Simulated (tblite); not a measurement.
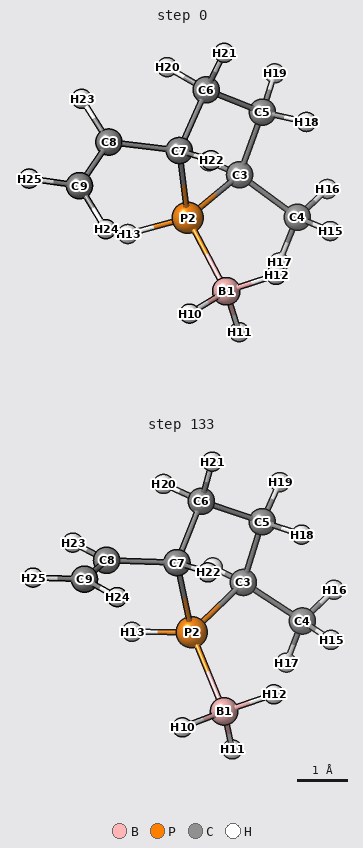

The structure of C7H16BP before (top) and after (bottom) a relaxation, at one scale.

A ball-and-stick model, seen from a free direction.

The calculation used GFN2-xTB geometry optimisation, gas phase in tblite 0.8.0. 

### Summarise the run.

An H atom moves most after the best rigid fit: 1.15 Å. Largest moves by element: H 1.15 Å, C 0.46 Å, B 0.25 Å, P 0.14 Å. Among the contacts that change: C–P 1.804 → 1.870 Å, C–H 1.121 → 1.088 Å, C–C 1.511 → 1.490 Å, C–C 1.541 → 1.522 Å. Among the angles between lasting bonds that change: C–P–H 111.7° → 99.7°, C–P–H 110.8° → 100.0°, B–P–H 111.4° → 120.6°. Among other motions, torsion angles change about C–C by about 40°. After 133 geometry steps the energy has fallen by 0.452 eV.
